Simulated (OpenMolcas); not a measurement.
**Excited-state calculation, with input and output: SiH4O (part 1 of 2)**

- system: SiH4O, SMILES O[SiH3]
- method: RASSCF/aug-cc-pVDZ (OpenMolcas 26.06)

The geometry comes from this level: PBE0-D4/def2-TZVP.

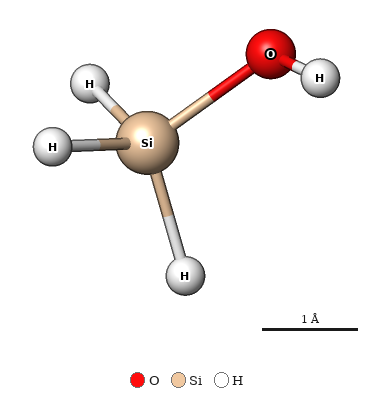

Fig. 1: The structure (ball-and-stick view, seen at a tilt). Bond lengths as drawn: H–O 0.96 Å, H–Si 1.48 to 1.49 Å and O–Si 1.65 Å.

**Input**
```
>>> EXPORT MOLCAS_PRINT=2

&GATEWAY
 Coord
 6
 angstrom
 O        0.636700      -1.030300       0.419000
 Si      -0.035700       0.346500      -0.187000
 H        0.069100      -1.629200       0.904700
 H       -1.128300       0.045700      -1.152800
 H        1.060500       1.064900      -0.875600
 H       -0.602300       1.202400       0.891700
 Basis = aug-cc-pVDZ
 Group = NoSym
 RICD

&SEWARD

&RASSCF
 FileOrb = $CurrDir/step2.RasOrb
 Spin = 1
 Nactel = 4 1 1
 Inactive = 11
 Ras1 = 1
 Ras2 = 2
 Ras3 = 4
 CIRoot = 5 5 1
 OrbListing = Nothing
```

Command:
```bash
export MOLCAS_MEM=1860
pymolcas step7.inp > step7.log
```

**Output**
```
--- Start Module: gateway ---

                                              &GATEWAY

                       available to each process: 1.9 GB of memory, 1 thread

++    Symmetry information:
      ---------------------

                    Character Table for C1

                             E
                    a        1  x, y, xy, Rz, z, xz, Ry, yz, Rx, I
--

++    Basis set information:
      ----------------------

      Basis set label: O.AUG-CC-PVDZ.........

      Electronic valence basis set:
      ------------------
      Associated Effective Charge   8.000000 au
      Associated Actual Charge      8.000000 au
      Nuclear Model: Point charge

      Shell  nPrim  nBasis  Cartesian Spherical Contaminant
         s      10       4        X
         p       5       3        X
         d       2       2                 X

      Basis set label: SI.AUG-CC-PVDZ.........

      Electronic valence basis set:
      ------------------
      Associated Effective Charge  14.000000 au
      Associated Actual Charge     14.000000 au
      Nuclear Model: Point charge

      Shell  nPrim  nBasis  Cartesian Spherical Contaminant
         s      13       5        X
         p       9       4        X
         d       2       2                 X

      Basis set label: H.AUG-CC-PVDZ.........

      Electronic valence basis set:
      ------------------
      Associated Effective Charge   1.000000 au
      Associated Actual Charge      1.000000 au
      Nuclear Model: Point charge

      Shell  nPrim  nBasis  Cartesian Spherical Contaminant
         s       5       3        X
         p       2       2        X
--

++    Molecular structure info:
      -------------------------

                    ************************************************
                    **** Cartesian Coordinates / bohr, angstrom ****
                    ************************************************

     Center  Label                x              y              z                     x              y              z
        1      O1               1.203189      -1.946985       0.791795              0.636700      -1.030300       0.419000
        2      SI2             -0.067463       0.654790      -0.353379             -0.035700       0.346500      -0.187000
        3      H3               0.130580      -3.078742       1.709635              0.069100      -1.629200       0.904700
        4      H4              -2.132178       0.086360      -2.178476             -1.128300       0.045700      -1.152800
        5      H5               2.004055       2.012369      -1.654644              1.060500       1.064900      -0.875600
        6      H6              -1.138182       2.272207       1.685069             -0.602300       1.202400       0.891700

                    ***************************************
                    *    InterNuclear Distances / bohr    *
                    ***************************************

               1 O1            2 SI2           3 H3            4 H4            5 H5            6 H6
    1 O1       0.000000
    2 SI2      3.113714        0.000000
    3 H3       1.809363        4.270188        0.000000
    4 H4       4.907308        2.813741        5.500487        0.000000
    5 H5       4.722599        2.797767        6.383392        4.592639        0.000000
    6 H6       4.907294        2.813849        5.499365        4.548948        4.592913        0.000000

                    *******************************************
                    *    InterNuclear Distances / angstrom    *
                    *******************************************

               1 O1            2 SI2           3 H3            4 H4            5 H5            6 H6
    1 O1       0.000000
    2 SI2      1.647706        0.000000
    3 H3       0.957473        2.259686        0.000000
    4 H4       2.596836        1.488968        2.910732        0.000000
    5 H5       2.499092        1.480514        3.377946        2.430320        0.000000
    6 H6       2.596828        1.489025        2.910138        2.407200        2.430465        0.000000

                    **************************************
                    *    Valence Bond Angles / degree    *
                    **************************************
                          Atom centers                 Phi
                      4 H4       2 SI2      5 H5       109.86
                      4 H4       2 SI2      6 H6       107.87
                      5 H5       2 SI2      6 H6       109.86
--

            Nuclear Potential Energy             64.75489176 au

--- Stop Module: gateway /rc=_RC_ALL_IS_WELL_ ---

--- Start Module: seward ---

                                              &SEWARD

                       available to each process: 1.9 GB of memory, 1 thread

               SEWARD will generate:
                  Multipole Moment integrals up to order  2
                  Kinetic Energy integrals
                  Nuclear Attraction integrals (point charge)
                  One-Electron Hamiltonian integrals
                  Velocity integrals
                  Orbital angular momentum around (  0.3377  -0.2400   0.0487 )
                  Velocity quadrupole around (  0.3377  -0.2400   0.0487 )
                  RI decomposed two-electron repulsion integrals stored Cholesky style
                   - acCD auxiliary basis
                   - CD Threshold:   1.00E-04

                   Integrals are discarded if absolute value <: 1.00E-14
                   Integral cutoff threshold is set to       <: 1.00E-16

            Nuclear Potential Energy             64.75489176 au

      Basis set specifications :
      Symmetry species         a
      Basis functions           86

--- Stop Module: seward /rc=_RC_ALL_IS_WELL_ ---
--- Module seward spent 1 second ---

--- Start Module: rasscf ---

                                              &RASSCF

                       available to each process: 1.9 GB of memory, 1 thread

      Header of the ONEINT file:
      --------------------------

      OrdInt status: non-squared

      Cartesian coordinates in angstrom:
      -----------------------------------------------------
      No.  Label        X            Y            Z
      -----------------------------------------------------
       1   O1         0.63670000  -1.03030000   0.41900000
       2   SI2       -0.03570000   0.34650000  -0.18700000
       3   H3         0.06910000  -1.62920000   0.90470000
       4   H4        -1.12830000   0.04570000  -1.15280000
       5   H5         1.06050000   1.06490000  -0.87560000
       6   H6        -0.60230000   1.20240000   0.89170000
      -----------------------------------------------------
      Nuclear repulsion energy =   64.75489176

++    Wave function specifications:
      -----------------------------

      Number of closed shell electrons          22
      Number of electrons in active shells       4
      Max number of holes in RAS1 space          1
      Max nr of electrons in RAS3 space          1
      Number of inactive orbitals               11
      Number of active orbitals                  7
      Number of secondary orbitals              68
      Spin quantum number                      0.0
      State symmetry                             1
--

++    Orbital specifications:
      -----------------------

      Symmetry species                           1
                                                 a
      Frozen orbitals                            0
      Inactive orbitals                         11
      Active orbitals                            7
      RAS1 orbitals                              1
      RAS2 orbitals                              2
      RAS3 orbitals                              4
      Secondary orbitals                        68
      Deleted orbitals                           0
      Number of basis functions                 86
--

++    CI expansion specifications:
      ----------------------------

      Number of CSFs                            29
      Number of spin combinations               33
      Number of determinants                    64
      Number of root(s) required                 5
      Root chosen for geometry opt.              5
      CI roots used                              1     2     3     4     5
      weights                                0.200 0.200 0.200 0.200 0.200
      highest root included in the CI            5
      max. size of the explicit Hamiltonian     29
--

++    Optimization specifications:
      ----------------------------

      RASSCF algorithm: LK RI/DF
      Maximum number of macro iterations       200
      Maximum number of SX iterations          100
      Threshold for RASSCF energy            1.000E-08
      Threshold for max MO rotation          1.000E-01
      Threshold for max BLB element          1.000E-04
      Level shift parameter                  5.000E-01
      Make Quasi-Newton update
--

      The MO-coefficients are taken from the file:
      step2.RasOrb
      Title: RASSCF average (pseudo-natural) orbitals

      Total molecular charge    0.00

      ************************************************************************************************************************
      *                                            Wave function control section                                             *
      ************************************************************************************************************************

                                         RASSCF iterations: Energy and convergence statistics
                                         ----------------------------------------------------

          iter iter root      energy       change     param      element    value   shift minimum  type update hh:mm:ss
 Nr of preliminary CI iterations:   1
        1   1   16    0  -365.89395432    0.00E+00   9.72E-02   12  16 1  1.90E-02*  0.52   0.00    SX    NO    0:00:00
        2   1   13    0  -365.89577491   -1.82E-03*  5.53E-02   12  16 1  1.37E-02*  0.52   0.00    SX    NO    0:00:00
        3   1   11    0  -365.89671175   -9.37E-04* -5.11E-02   12  16 1  9.39E-03*  0.51   0.00    SX    NO    0:00:00
        4   1   11    0  -365.89726173   -5.50E-04* -4.72E-02   12  16 1  6.23E-03*  0.51   0.00    SX    NO    0:00:00
        5   1   11    0  -365.89761875   -3.57E-04* -1.45E-01*  12  16 1  3.99E-03*  0.51   2.50    QN   YES    0:00:00
        6   1   11    0  -365.89830876   -6.90E-04* -1.03E-01*  13  18 1  1.88E-03*  0.51   2.06    LS   YES    0:00:00
        7   1   11    0  -365.89852183   -2.13E-04*  6.90E-02   12  16 1 -5.33E-03*  0.51   1.49    QN   YES    0:00:00
        8   1   12    0  -365.89865113   -1.29E-04*  7.90E-02   12  16 1 -6.11E-03*  0.51   2.50    LS   YES    0:00:00
        9   1   12    0  -365.89874917   -9.80E-05*  1.02E-01*  12  16 1 -7.02E-03*  0.51   2.50    QN   YES    0:00:00
       10   1   12    0  -365.89893469   -1.86E-04*  1.02E-01*  12  16 1 -6.44E-03*  0.51   2.50    LS   YES    0:00:00
       11   1   12    0  -365.89904755   -1.13E-04*  7.68E-02   12  16 1 -5.95E-03*  0.50   1.84    QN   YES    0:00:00
       12   1   12    0  -365.89922152   -1.74E-04*  9.66E-02   12  16 1 -4.30E-03*  0.50   2.36    QN   YES    0:00:00
       13   1   12    0  -365.89944591   -2.24E-04*  6.39E-02   10  16 1  2.30E-03*  0.50   1.62    QN   YES    0:00:00
       14   1   11    0  -365.89960380   -1.58E-04* -4.05E-02   13  18 1 -1.63E-03*  0.50   1.74    QN   YES    0:00:00
       15   1   11    0  -365.89972578   -1.22E-04* -4.83E-02   13  21 1  1.79E-03*  0.50   2.04    QN   YES    0:00:00
       16   1   11    0  -365.89983733   -1.12E-04*  6.21E-02   12  17 1  1.60E-03*  0.50   1.80    QN   YES    0:00:00
       17   1   11    0  -365.89992244   -8.51E-05* -3.72E-02   10  16 1 -1.26E-03*  0.50   1.55    QN   YES    0:00:00
       18   1   11    0  -365.89997663   -5.42E-05*  5.06E-02   12  15 1 -8.55E-04*  0.50   1.37    QN   YES    0:00:00
       19   1   10    0  -365.90001929   -4.27E-05* -1.43E-02   12  25 1  1.04E-03*  0.50   1.33    QN   YES    0:00:00
       20   1   10    0  -365.90005261   -3.33E-05* -2.35E-02   12  17 1 -8.76E-04*  0.50   1.89    QN   YES    0:00:00
       21   1   10    0  -365.90008014   -2.75E-05* -2.16E-02   12  17 1 -8.99E-04*  0.50   1.63    QN   YES    0:00:00
       22   1   10    0  -365.90009597   -1.58E-05* -2.08E-02   12  17 1 -6.96E-04*  0.50   1.77    QN   YES    0:00:00
       23   1   10    0  -365.90010799   -1.20E-05* -1.74E-02   12  15 1  5.34E-04*  0.50   1.77    QN   YES    0:00:00
       24   1   10    0  -365.90011713   -9.14E-06* -1.27E-02   12  15 1  4.66E-04*  0.50   1.75    QN   YES    0:00:00
       25   1   10    0  -365.90012376   -6.63E-06* -1.04E-02   12  15 1  2.64E-04*  0.50   1.77    QN   YES    0:00:00
       26   1   10    0  -365.90012874   -4.98E-06* -1.18E-02   12  17 1  3.18E-04*  0.50   1.88    QN   YES    0:00:00
       27   1   10    0  -365.90013290   -4.15E-06* -1.21E-02   12  17 1  3.13E-04*  0.50   1.97    QN   YES    0:00:00
       28   1    9    0  -365.90013664   -3.75E-06* -1.15E-02   12  15 1 -2.63E-04*  0.50   1.96    QN   YES    0:00:00
       29   1   10    0  -365.90014030   -3.65E-06* -1.05E-02   12  15 1 -2.61E-04*  0.50   1.93    QN   YES    0:00:00
       30   1   10    0  -365.90014421   -3.91E-06*  1.12E-02   12  28 1 -2.61E-04*  0.50   1.92    QN   YES    0:00:00
       31   1   10    0  -365.90014874   -4.53E-06*  1.27E-02   12  17 1 -2.80E-04*  0.50   1.97    QN   YES    0:00:00
       32   1   11    0  -365.90015443   -5.69E-06*  1.52E-02   12  17 1 -4.01E-04*  0.50   2.19    QN   YES    0:00:00
       33   1   11    0  -365.90016244   -8.01E-06*  2.06E-02   12  17 1 -4.52E-04*  0.50   2.50    LS   YES    0:00:00
       34   1   12    0  -365.90016657   -4.13E-06*  1.13E-02   12  15 1  6.14E-04*  0.50   1.11    QN   YES    0:00:00
       35   1   13    0  -365.90017671   -1.01E-05*  1.58E-01*  12  15 1  5.66E-04*  0.50   2.50    QN   YES    0:00:00
       36   1   17    0  -365.90035464   -1.78E-04*  1.25E-01*  12  16 1 -1.45E-03*  0.49   2.50    LS   YES    0:00:00
       37   1   20    0  -365.90054287   -1.88E-04*  2.46E-01*  14  62 1  2.49E-03*  0.49   2.14    QN   YES    0:00:00
       38   1   21    0  -365.90029560    2.47E-04*  7.46E-02   14  62 1  4.90E-03*  0.49   0.41    LS   YES    0:00:00
       39   1   22    0  -365.90056620   -2.71E-04*  5.67E-02   14  62 1  4.43E-03*  0.49   1.93    QN   YES    0:00:00
       40   1   22    0  -365.90071321   -1.47E-04*  1.05E-01*  13  21 1 -3.33E-03*  0.49   1.11    QN   YES    0:00:00
       41   1   21    0  -365.90068751    2.57E-05*  3.09E-02   14  62 1  3.25E-03*  0.49   0.45    QN   YES    0:00:00
       42   1   21    0  -365.90092489   -2.37E-04*  9.82E-02   12  16 1 -2.76E-03*  0.49   2.27    QN   YES    0:00:00
       43   1   21    0  -365.90122906   -3.04E-04* -5.20E-02   11  24 1 -2.77E-03*  0.49   1.42    QN   YES    0:00:00
       44   1   20    0  -365.90145902   -2.30E-04* -6.20E-02   10  36 1  4.39E-03*  0.49   2.50    LS   YES    0:00:00
       45   1   20    0  -365.90158750   -1.28E-04*  5.30E-02   10  36 1  6.14E-03*  0.49   2.50    QN   YES    0:00:00
       46   1   20    0  -365.90210452   -5.17E-04*  1.34E-01*  10  36 1  6.91E-03*  0.49   2.50    QN   YES    0:00:00
       47   1   19    0  -365.90308883   -9.84E-04*  6.04E-02    9  39 1 -5.02E-03*  0.49   1.39    QN   YES    0:00:00
       48   1   20    0  -365.90351587   -4.27E-04*  8.82E-02   10  36 1  3.76E-03*  0.49   1.18    QN   YES    0:00:00
       49   1   19    0  -365.90390253   -3.87E-04*  3.75E-02   12  17 1 -2.48E-03*  0.49   1.17    QN   YES    0:00:00
       50   1   18    0  -365.90425820   -3.56E-04* -4.67E-02   14  15 1 -2.27E-03*  0.49   1.65    QN   YES    0:00:00
       51   1   17    0  -365.90461379   -3.56E-04*  7.59E-02    9  39 1  4.24E-03*  0.49   1.11    QN   YES    0:00:00
       52   1   17    0  -365.90485834   -2.45E-04* -5.76E-02   10  36 1 -4.64E-03*  0.48   1.34    QN   YES    0:00:00
       53   1   17    0  -365.90523577   -3.77E-04* -7.96E-02    9  22 1  3.98E-03*  0.48   1.63    QN   YES    0:00:00
       54   1   17    0  -365.90570788   -4.72E-04* -5.84E-02   12  17 1  3.98E-03*  0.48   1.39    QN   YES    0:00:00
       55   1   16    0  -365.90605560   -3.48E-04* -6.48E-02   12  17 1  2.28E-03*  0.48   1.37    QN   YES    0:00:00
       56   1   16    0  -365.90630812   -2.53E-04* -2.83E-02    9  39 1 -2.43E-03*  0.48   1.25    QN   YES    0:00:00
       57   1   16    0  -365.90650200   -1.94E-04* -2.00E-02   12  13 1 -2.20E-03*  0.48   1.52    QN   YES    0:00:00
       58   1   16    0  -365.90664617   -1.44E-04*  2.41E-02   12  13 1 -2.06E-03*  0.48   1.52    QN   YES    0:00:00
       59   1   16    0  -365.90674870   -1.03E-04* -2.48E-02   12  13 1 -1.89E-03*  0.48   1.34    QN   YES    0:00:00
       60   1   15    0  -365.90684346   -9.48E-05* -2.96E-02   12  13 1 -1.66E-03*  0.48   1.71    QN   YES    0:00:00
       61   1   15    0  -365.90694078   -9.73E-05* -2.76E-02   12  13 1 -1.38E-03*  0.47   1.80    QN   YES    0:00:00
       62   1   16    0  -365.90701748   -7.67E-05*  2.64E-02   12  13 1 -1.08E-03*  0.47   1.60    QN   YES    0:00:00
       63   1   16    0  -365.90706959   -5.21E-05*  2.16E-02   12  14 1  1.05E-03*  0.47   1.49    QN   YES    0:00:00
       64   1   15    0  -365.90711417   -4.46E-05*  1.87E-02   12  14 1  1.36E-03*  0.47   1.54    QN   YES    0:00:00
       65   1   14    0  -365.90715258   -3.84E-05*  1.85E-02   12  14 1  1.53E-03*  0.47   1.80    QN   YES    0:00:00
       66   1   14    0  -365.90718702   -3.44E-05*  1.93E-02   12  14 1  1.44E-03*  0.47   1.65    QN   YES    0:00:00
       67   1   15    0  -365.90721641   -2.94E-05*  2.65E-02   12  14 1  1.37E-03*  0.47   1.90    QN   YES    0:00:00
       68   1   15    0  -365.90725042   -3.40E-05*  3.34E-02   12  14 1  1.09E-03*  0.47   2.00    QN   YES    0:00:00
       69   1   15    0  -365.90728616   -3.57E-05*  3.33E-02   12  14 1  8.30E-04*  0.47   2.10    LS   YES    0:00:00
       70   1   15    0  -365.90729787   -1.17E-05* -1.49E-02   10  22 1  7.20E-04*  0.47   1.01    QN   YES    0:00:00
       71   1   15    0  -365.90732154   -2.37E-05* -2.10E-02   10  22 1  5.61E-04*  0.47   2.50    LS   YES    0:00:00
       72   1   15    0  -365.90734116   -1.96E-05*  3.55E-02   12  14 1  5.37E-04*  0.46   1.73    QN   YES    0:00:00
       73   1   15    0  -365.90736682   -2.57E-05*  5.54E-02   12  14 1  5.48E-04*  0.46   1.72    QN   YES    0:00:00
       74   1   15    0  -365.90739018   -2.34E-05*  6.90E-02   12  14 1  4.70E-04*  0.46   1.78    QN   YES    0:00:00
```

A run of the OpenMolcas calculation behind this (6 atoms in its input) took 31 s of wall time on one thread of AMD EPYC 7R43 (Zen 3). The host was shared with other jobs, which can slow a run.
